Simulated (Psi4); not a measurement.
**TPSSh/def2-TZVPPD run of BeF2 (SMILES [F][Be][F])**

What is the vertical electron affinity of BeF2 at TPSSh/def2-TZVPPD? 

Program for the calculation: Psi4 1.11.

**1. The molecule**

BeF2: 3 atoms, total charge 0, spin state singlet. SMILES: `[F][Be][F]`. Geometry: a GFN2-xTB relaxation, a rough one for these elements and not checked as a minimum.

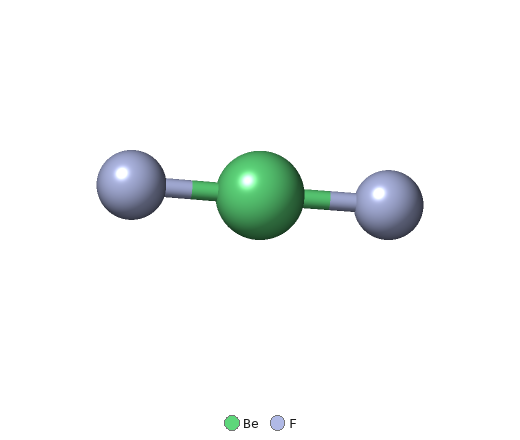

Viewed from a chosen angle; beryllium green, fluorine light blue.

**2. Energy and forces at TPSSh/def2-TZVPPD**

calc.dat

```
memory 1600 MB

molecule {
  0 1
  Be    -0.00540462    -0.00309915    -0.00041574
  F     -0.02834589    -0.03688745     2.58658153
  F      0.03375051     0.03996771    -2.58616579
  units au
  symmetry c1
}

set basis def2-TZVPPD
set puream true
set e_convergence 1e-09
set d_convergence 1e-08
set scf_type pk
set dft_radial_points 99
set dft_spherical_points 590

energy_value, wavefunction = gradient('tpssh', return_wfn=True)
oeprop(wavefunction, 'LOWDIN_CHARGES', 'DIPOLE', 'QUADRUPOLE')
print_variables()
```

Command:

```
psi4 -n 1 calc.dat calc.out
```

calc.out:

```text
[...]
  Running in c1 symmetry.
[...]
  Nuclear repulsion =   43.489081251038797
[...]
  Multiplicity = 1
[...]
  Nalpha       = 11
  Nbeta        = 11
[...]
    Number of basis functions: 102
[...]
   @RKS iter   1:  -214.48863948345090   -5.86607e-01   7.70092e-03 ADIIS/DIIS
[...]
   @RKS iter   9:  -214.67581638609923   -8.69704e-12   2.56165e-09 DIIS
[...]
    Orbital Energies [Eh]
    ---------------------
    Doubly Occupied:
       1A    -24.587458     2A    -24.587378     3A     -4.026187
       4A     -1.150968     5A     -1.142118     6A     -0.458340
       7A     -0.447215     8A     -0.416561     9A     -0.416560
      10A     -0.392927    11A     -0.392927
[...]
  @RKS Final Energy:  -214.67581638609923
   => Energetics <=
    Nuclear Repulsion Energy =             43.4890812510387974
    One-Electron Energy =                -385.5079977976542978
    Two-Electron Energy =                 148.9730931741538313
    DFT Exchange-Correlation Energy =     -21.6299930136375416
    Empirical Dispersion Energy =           0.0000000000000000
    VV10 Nonlocal Energy =                  0.0000000000000000
    Total Energy =                       -214.6758163860992283
[...]
  -Total Gradient:
     Atom            X                  Y                   Z
    ------   -----------------  -----------------  -----------------
       1        0.000183410980    -0.000327819267     0.000000000000
       2       -0.000287878032    -0.010833657350    -0.000000000000
       3        0.000104812449     0.011161477842    -0.000000000000
[...]
 Multipole Moments:
 ------------------------------------------------------------------------------------
     Multipole            Electronic (a.u.)      Nuclear  (a.u.)        Total (a.u.)
 ------------------------------------------------------------------------------------
 L = 1.  Multiply by 2.5417464519 to convert [e a0] to [Debye]
 Dipole X            :          0.0120887           -0.0020331            0.0100556
 Dipole Y            :         -0.0010708            0.0001357           -0.0009350
 Dipole Z            :         -0.0000000           -0.0000000           -0.0000000
 Magnitude           :                                                    0.0100990
 L = 2.  Multiply by 1.3450342976 to convert [e a0^2] to [Debye ang]
 Quadrupole XX       :         -9.7145546            0.0384439           -9.6761107
 Quadrupole XY       :         -2.2487849            2.1435212           -0.1052637
[...]
```

It took 31 s on 1 thread of Intel Xeon Platinum 8259CL at 2.50GHz (Skylake/Cascade Lake), shared host; peak memory 0.68 GiB.

**3. The doublet anion: the energy at UTPSSh/def2-TZVPPD**

job.json

```json
{
 "schema_name": "qcschema_input",
 "schema_version": 1,
 "molecule": {
  "schema_name": "qcschema_molecule",
  "schema_version": 2,
  "symbols": ["Be", "F", "F"],
  "geometry": [-0.00540462, -0.00309915, -0.00041574, -0.02834589, -0.03688745, 2.58658153, 0.03375051, 0.03996771, -2.58616579],
  "molecular_charge": -1,
  "molecular_multiplicity": 2,
  "fix_symmetry": "c1"
 },
 "driver": "energy",
 "model": {
  "method": "tpssh",
  "basis": "def2-TZVPPD"
 },
 "keywords": {
  "reference": "uks",
  "puream": true,
  "e_convergence": 1e-09,
  "d_convergence": 1e-08,
  "scf_type": "pk",
  "dft_radial_points": 99,
  "dft_spherical_points": 590,
  "maxiter": 200
 }
}
```

Command:

```
psi4 --qcschema job.json -n 1 --memory 1600MB
```

stdout:

```text
[...]
  Running in c1 symmetry.
[...]
  Nuclear repulsion =   43.489081251038797
[...]
  Multiplicity = 2
[...]
  Nalpha       = 12
  Nbeta        = 11
[...]
    Number of basis functions: 102
[...]
   @UKS iter   1:  -214.37630502079739   -4.74272e-01   8.42146e-03 DIIS/ADIIS
[...]
   @UKS iter  12:  -214.65613199909791   -5.17275e-12   3.11537e-09 DIIS
[...]
   @S^2 Observed:                7.505487371E-01
[...]
    Orbital Energies [Eh]
    ---------------------
    Alpha Occupied:
       1A    -24.398604     2A    -24.398537     3A     -3.823199
       4A     -0.962219     5A     -0.953689     6A     -0.272397
       7A     -0.261815     8A     -0.229718     9A     -0.229717
      10A     -0.205557    11A     -0.205557    12A      0.073786
    Alpha Virtual:
      13A      0.110075    14A      0.110080    15A      0.122818
      16A      0.210682    17A      0.220955    18A      0.221031
      19A      0.224661    20A      0.248373    21A      0.248381
      22A      0.261423    23A      0.303002    24A      0.303003
      25A      0.315706    26A      0.436766    27A      0.436766
[...]
  @UKS Final Energy:  -214.65613199909791
   => Energetics <=
    Nuclear Repulsion Energy =             43.4890812510387974
    One-Electron Energy =                -389.6457817038738085
    Two-Electron Energy =                 153.2273758737781009
    DFT Exchange-Correlation Energy =     -21.7268074200409735
    Empirical Dispersion Energy =           0.0000000000000000
    VV10 Nonlocal Energy =                  0.0000000000000000
    Total Energy =                       -214.6561319990979086
[...]
 Multipole Moments:
 ------------------------------------------------------------------------------------
     Multipole            Electronic (a.u.)      Nuclear  (a.u.)        Total (a.u.)
 ------------------------------------------------------------------------------------
 L = 1.  Multiply by 2.5417464519 to convert [e a0] to [Debye]
 Dipole X            :         -0.0547426           -0.0020331           -0.0567757
 Dipole Y            :          0.0012308            0.0001357            0.0013665
 Dipole Z            :          0.0000000           -0.0000000            0.0000000
 Magnitude           :                                                    0.0567921
[...]
```

The result, in JSON:

```text
{
 "driver": "energy",
 "model": {
  "method": "tpssh",
  "basis": "def2-TZVPPD"
 },
 "success": true,
 "return_result": -214.6561319990979,
 "properties": {
  "calcinfo_nbasis": 102,
  "calcinfo_nmo": 102,
  "calcinfo_nalpha": 12,
  "calcinfo_nbeta": 11,
  "calcinfo_natom": 3,
  "nuclear_repulsion_energy": 43.4890812510388,
  "return_energy": -214.6561319990979,
  "scf_one_electron_energy": -389.6457817038738,
  "scf_two_electron_energy": 153.2273758737781,
  "scf_xc_energy": -21.726807420040974,
  "scf_dipole_moment": [-0.05677566712013681, 0.0013664979211395756, 1.0448766606232643e-13],
  "scf_total_energy": -214.6561319990979,
  "scf_iterations": 12
 }
}
```

Run time: 45 s. Hardware: 1 thread of Intel Xeon Platinum 8259CL at 2.50GHz (Skylake/Cascade Lake), shared host; peak memory 0.68 GiB.

**4. What came out**

Level: TPSSh/def2-TZVPPD.

| quantity | value |
| --- | --- |
| singlet BeF2: total energy | -214.67582 Eh |
| singlet BeF2: dipole moment | 0.03 D |
| singlet BeF2: HOMO energy | -10.69 eV |
| singlet BeF2: LUMO energy | -0.96 eV |
| singlet BeF2: HOMO–LUMO gap | 9.73 eV |
| singlet BeF2: largest force on an atom | 0.574 eV/Å |
| doublet anion: total energy | -214.65613 Eh |
| doublet anion: HOMO energy (highest over α and β) | 2.01 eV |
| doublet anion: LUMO energy (lowest over α and β) | 2.74 eV |
| doublet anion: ⟨S²⟩ | 0.751 |
| vertical electron affinity (to the doublet anion) | -0.536 eV |

The anion lies 0.54 eV (12.4 kcal/mol) above the neutral: the electron isn't bound at this level, and such a value depends on the basis. The largest force (singlet BeF2) is 0.57 eV/Å: the shape isn't a stationary point for this species at this level. The HOMO (doublet anion) lies at positive energy, 2.01 eV; only total energies tell whether the electron is bound.
